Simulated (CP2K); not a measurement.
# Methyl vinyl ketone: bond lengths and angles

Methyl vinyl ketone (C₄H₆O), its geometry optimised with PBE in CP2K. Hydrogen atoms carry no label.

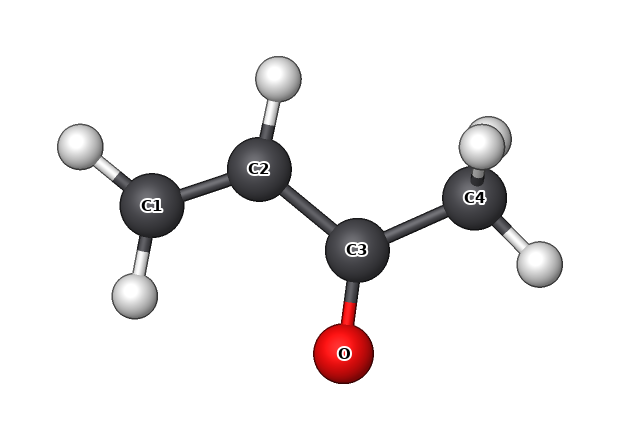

All atoms other than hydrogen lie in one plane, to within 0.02 Å. Among the bonds without hydrogen the shortest is a C–O bond with 1.231 Å, the longest a C–C bond with 1.513 Å. As a rule a carbon–carbon single bond measures about 1.54 Å, a double bond 1.34 Å and a triple bond 1.20 Å, so the lengths tell the bonds apart.

| bond | length (Å) |
| --- | --- |
| C1–C2 | 1.339 |
| C2–C3 | 1.496 |
| C3–C4 | 1.513 |
| C3–O | 1.231 |

| angle | degrees |
| --- | --- |
| C1–C2–C3 | 121.6 |
| C2–C3–C4 | 116.3 |
| C2–C3–O | 121.9 |
| C4–C3–O | 121.8 |

Cost of the run (CP2K, relaxation, PBE, C4H6O, 11 atoms, basis TZV2P-MOLOPT): 17 min of wall time on 2 threads of Arm Neoverse V1, shared host.
